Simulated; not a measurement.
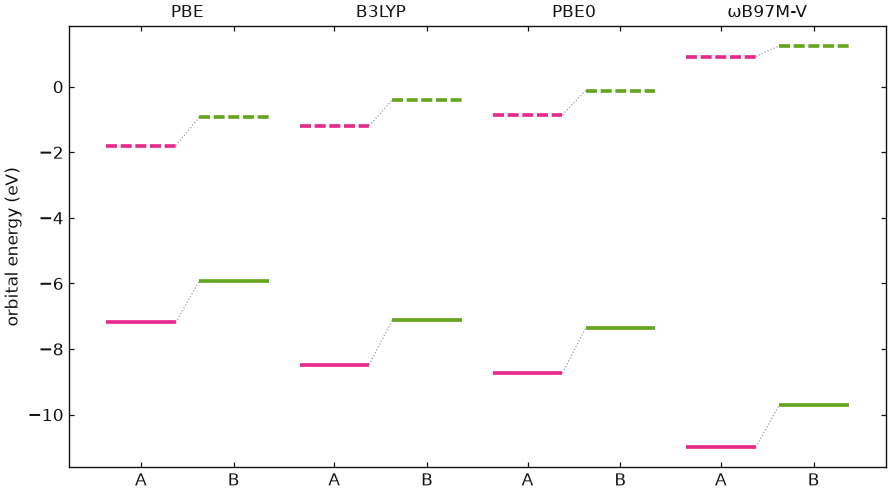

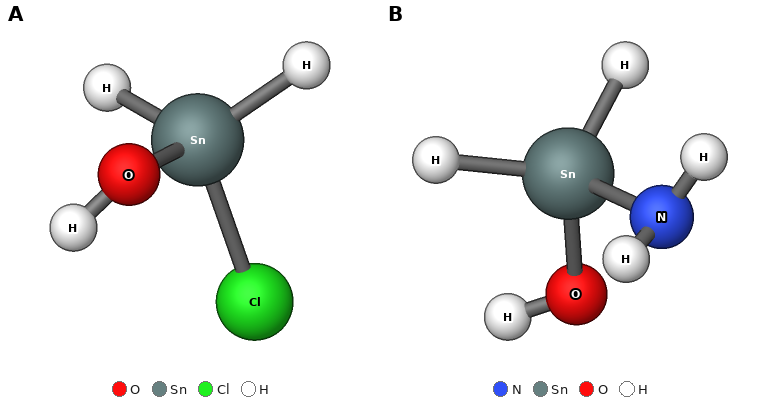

One change: A, SnH₃OCl (SMILES [OH][SnH2][Cl]), becomes B, SnNH₅O (SMILES [NH2][SnH2][OH]). Cl on Sn is replaced by NH₂. HOMO (solid) and LUMO (dashed) computed in def2-TZVPP at PBE0-D4/def2-TZVP geometries, both minima by their frequencies, gas phase. Empty levels above zero depend strongly on the basis.

### What does the change do to HOMO and LUMO?

PBE: the HOMO rises by 1.25 eV, the LUMO rises by 0.86 eV, and the separation goes from 5.39 to 5.00 eV. B3LYP: the HOMO rises by 1.37 eV, the LUMO rises by 0.79 eV, and the separation goes from 7.29 to 6.71 eV. PBE0: the HOMO rises by 1.37 eV, the LUMO rises by 0.74 eV, and the separation goes from 7.87 to 7.24 eV. ωB97M-V: the HOMO rises by 1.27 eV, the LUMO rises by 0.32 eV, and the separation goes from 11.91 to 10.96 eV.

### Do the functionals agree on the effect?

They agree on the direction for both levels; the HOMO shift lies between 1.25 and 1.37 eV and the LUMO shift between 0.32 and 0.86 eV, while the separations themselves differ by up to 6.5 eV between functionals.

Note: core potentials past krypton; spin-orbit coupling is left out, and with Sn it can shift these values.
